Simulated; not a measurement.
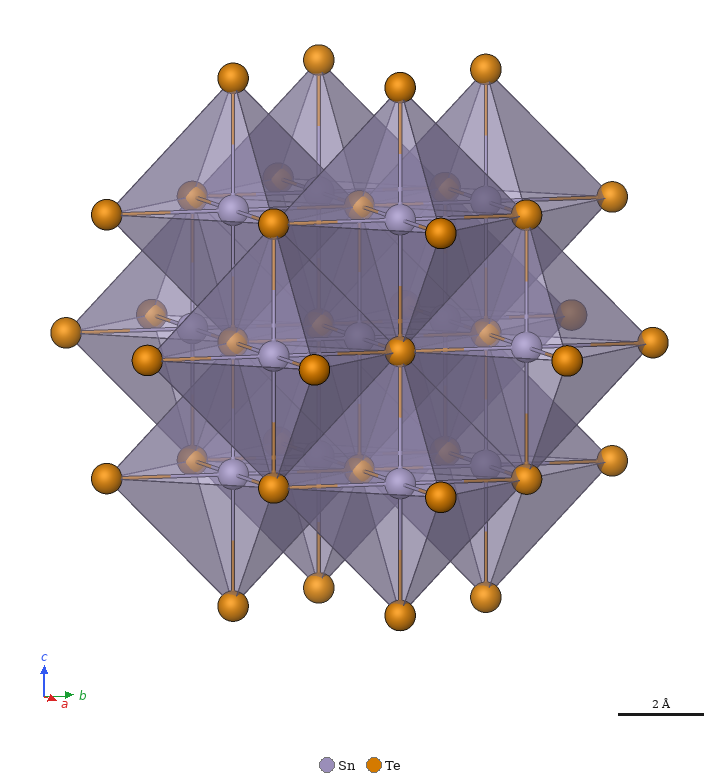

The structure as given in the input (polyhedral view of the cell 4 times as large as that of the calculation, set on its symmetry axes, seen slightly off an axis; polyhedra are completed across the faces of the cell).

## SnTe: single-point calculation

- system: SnTe (Fm-3m, 2 atoms in the cell)
- method: DFT r2SCAN, scalar-relativistic, plane waves, PAW, no spin polarisation

It belongs to a series of runs on one base structure; here: states of the whole zone by energy, transport at constant relaxation time.

**The input**
```yaml
crystal:
  lattice:
    - [0.0, 3.1565012282, 3.1565012282]
    - [3.1565012282, 0.0, 3.1565012282]
    - [3.1565012282, 3.1565012282, 0.0]
  atoms:
    - { symbol: Sn, position: [0.5, 0.5, 0.5] }
    - { symbol: Te, position: [0.0, 0.0, 0.0] }
basis:
  ecutwfc: 500
  ecutrho_ratio: 4
kpoints:
  mp_grid: { grid: [10, 10, 10] }
hamiltonian:
  xc: r2scan
scf:
  occupations: { method: gaussian, width: 0.05 }
output:
  forces: true
  stress: true
  eigenvalues: true
  states_by_energy: { minimum_broadening: 0.025 }
```

Command:
```bash
dft run input.yaml --threads 4 --pin off --max-ram 9216MiB --backend cpu --events-out ev --progress --plain --runs-dir out
```

**What the program printed**
```
Engine: dft, x86_64-unknown-linux-gnu
Pseudopotentials: kind: paw
Pseudopotential: Sn, paw, valence charge 14, recommended cutoff 500 eV (meta_gga), Sn.paw
Pseudopotential: Te, paw, valence charge 16, recommended cutoff 500 eV (meta_gga), Te.paw
Functional definition: r2SCAN
  parameter k0 = 0.174
  parameter k1 = 0.065
  parameter a1 = 4.9479
  exchange = r2scan_x(k0 = k0, k1 = k1, a1 = a1)
  correlation = r2scan_c
Crystal: 2 atoms, lattice volume = 62.900 Å³
Basis set: ecut = 500 eV, 1639 PW (Γ), exchange–correlation on 144×144×144 points (64 copies of the dense FFT grid, shifted against one another)
Bands: 19, of which v1, the nominal top of the filled ones, is band 15 counted from 1 (14 counted from 0)
Symmetry: 48 space group operations
Space group: Fm-3m (ITA 225), of the structure as read, at distance tolerance 4.0e-5 Å
k-points: 47 of 1000
Non-local potential: Sn, projectors of the file, l = 0: 2, l = 1: 2, l = 2: 2, l = 3: 2
Non-local potential: Te, projectors of the file, l = 0: 2, l = 1: 2, l = 2: 2, l = 3: 2
PAW form: soft (Blöchl's): semilocal exchange-correlation on the pseudo side does not see the compensation charge
PAW frozen core: Sn, regenerated for the run's functional (the file was generated under x = pbe(κ = 0.804, μ = 0.2195149727645171), c = pbe(β = 0.06672455060314922))
PAW frozen core: Te, regenerated for the run's functional (the file was generated under x = pbe(κ = 0.804, μ = 0.2195149727645171), c = pbe(β = 0.06672455060314922))
PAW one-centre angular grid: Sn, 590 points (default); XC on 249 of its mesh's 2787 points in the sphere
PAW one-centre angular grid: Te, 590 points (default); XC on 160 Gauss nodes
Initial density: superposition of atomic densities (neutral atoms: chi_scale 0, normalization atom), corrected by the library's trained network
Initial wavefunctions: pseudopotential atomic-orbital guess
Functional: x = r2scan, c = r2scan; τ floored in thin density (d = 2e-4 eV/Å³)
SCF iter   1: F=—  HF=-13033.969471 eV  |F-HF|=—  |Δ(HF+E_count)|=         —  Δρ=3.47e-3  dr2=5.09e-3  dr2_τ=5.97e-4  ethr=1.77e-3  ⟨swp⟩=6.2  Hψ=4706  notcnv=0
preconditioner: auto → Kerker (q_TF=auto, 2.412 Å⁻¹)  [metal: Δε(μ)=0.018 eV  Ē_g=9.148 eV  σ=0.050 eV  W_gap=0.20  n_scr=14 (ndim 8)  ℏωp=14.8 eV  f_vac=0.009  D(μ)=0.17/eV (n_scr^D=0)]
SCF iter   2: F=—  HF=-13033.979956 eV  |F-HF|=—  |Δ(HF+E_count)|=   1.05e-2  Δρ=1.95e-3  dr2=2.75e-3  dr2_τ=2.98e-5  ethr=1.70e-5  ⟨swp⟩=2.0  Hψ=1927  notcnv=0
SCF iter   3: F=—  HF=-13033.980059 eV  |F-HF|=—  |Δ(HF+E_count)|=   1.03e-4  Δρ=6.38e-4  dr2=3.08e-4  dr2_τ=7.84e-6  ethr=9.15e-6  ⟨swp⟩=2.6  Hψ=1391  notcnv=0
SCF iter   4: F=—  HF=-13033.980069 eV  |F-HF|=—  |Δ(HF+E_count)|=   9.97e-6  Δρ=1.35e-4  dr2=7.98e-6  dr2_τ=2.77e-7  ethr=1.03e-6  ⟨swp⟩=2.7  Hψ=1355  notcnv=0
SCF iter   5: F=—  HF=-13033.980074 eV  |F-HF|=—  |Δ(HF+E_count)|=   5.42e-6  Δρ=5.10e-5  dr2=1.46e-6  dr2_τ=2.18e-8  ethr=2.66e-8  ⟨swp⟩=2.0  Hψ=1129  notcnv=0
SCF iter   6: F=-13033.980075 eV  HF=-13033.980075 eV  |F-HF|=1.30e-8  |Δ(HF+E_count)|=   1.22e-6  Δρ=1.13e-5  dr2=9.96e-8  dr2_τ=1.96e-9  ethr=3.33e-10  ⟨swp⟩=4.5  Hψ=4592  notcnv=0
SCF 1 converged in 6 iterations: F = -13033.980075 eV  dr2 = 9.96e-8
  greatest PAW one-centre occupation: 0.997 electrons in one spin orbital (limit 2), on the Te atom at site 1 (counted from 0), in its partial waves of l = 2
NSCF: frozen V_eff on 8 k-points
SCF converged after 6 iterations
Free energy (F): -13033.980075 eV
Harris-Foulkes:  -13033.980075 eV  (|F-HF|=1.30e-8)
Internal energy: -13033.979899 eV  (E = F + TS)
E sigma→0 (E₀):  -13033.979987 eV
Entropy (-TS):   -0.000176 eV (-0.088 meV/atom)
Fermi energy:    9.764361 eV
--- Per-component energies (eV) ---
  E_band       = -377.158191
  E_kinetic    = 365.538157
  E_local      = -2161.346253  (includes V_loc(G=0)·N_el)
  E_nonlocal   = -343.616162
  E_hartree    = 1357.873855
  E_xc         = -490.978002
  E_vxc        = -217.154903  (∫ρ·V_xc dr)
  E_paw        = -8842.218747  (= ΣΔE_a)
  E_vpaw       = -749.705269  (= ΣTr[D̂ρ^β])
  E_aug_tail   = -0.000037  (compensation charges beyond the density's cutoff)
  E_vtau       = 13.380339  (kinetic-family band-sum trace: ∫τ·v_τ [+ j·A + Jᵃ·Aᵃ] dr)
  E_ewald      = -2920.252886
  E_core_change = 1.020175  (= ΣΔE_core)
  E_smearing   = -0.000176  (= −TS)
  E_closure    = -0.000000  (closes the sum)
  Σ components = -13033.980075   (vs F -13033.980075, Δ=0.00e0)
--- Forces (eV/Å), atoms counted from 1 ---
  atom   1  Sn     0.00000000     0.00000000     0.00000000
  atom   2  Te    -0.00000000     0.00000000     0.00000000
  max |Σ_I F_I| component: 1.09e-28 eV/Å
--- Stress (GPa, compression-positive) ---
        1.280695       0.000000       0.000000
        0.000000       1.280695       0.000000
       -0.000000      -0.000000       1.280695
  P = ⅓ Tr σ = 1.2807 GPa (12.807 kbar)
--- Band table (eV; the first three rows and the last of 47) ---
  k-point 0: bands = ["-28.4384", "-28.4384", "-28.4325", "-28.4325", "-28.4325", "-13.1570", "-13.1570", "-13.1526", "-13.1526", "-13.1526", "-3.7954", "4.9109", "7.1898", "7.1898", "7.1898", "13.0890", "13.0890", "13.0890", "14.6599"]
  k-point 1: bands = ["-28.4384", "-28.4384", "-28.4324", "-28.4324", "-28.4324", "-13.1576", "-13.1576", "-13.1525", "-13.1521", "-13.1521", "-3.7067", "4.3315", "7.2072", "7.2072", "7.6347", "12.5901", "12.5901", "12.6568", "14.6037"]
  k-point 2: bands = ["-28.4383", "-28.4383", "-28.4323", "-28.4322", "-28.4322", "-13.1593", "-13.1593", "-13.1521", "-13.1504", "-13.1504", "-3.4501", "3.2385", "7.2651", "7.2651", "8.3360", "11.6655", "11.6655", "11.8191", "14.7797"]
  k-point 46: bands = ["-28.4387", "-28.4379", "-28.4322", "-28.4317", "-28.4311", "-13.1722", "-13.1575", "-13.1516", "-13.1471", "-13.1419", "-2.0413", "1.9892", "4.2265", "4.7706", "8.1196", "11.0969", "13.7732", "15.1509", "15.4869"]
```

**Key numbers**

| quantity | value |
| --- | --- |
| outcome | converged |
| space group (tolerance 0.01 Å) | Fm-3m (225) |
| electrons treated | 30 |
| free energy | −13033.9801 eV |
| Fermi energy | 9.764 eV |
| gap on the k-point mesh | 0.05 eV |
| pressure | 1.28 GPa |
| largest force (length of the vector) | under 0.001 eV/Å |
| hardware | 4 threads of Intel Xeon @ 2.50GHz (Skylake/Cascade Lake), 189 GiB of memory available, shared host |
| wall time | 3.1 min (CPU time 12 min) |
| peak memory | 1.3 GiB |
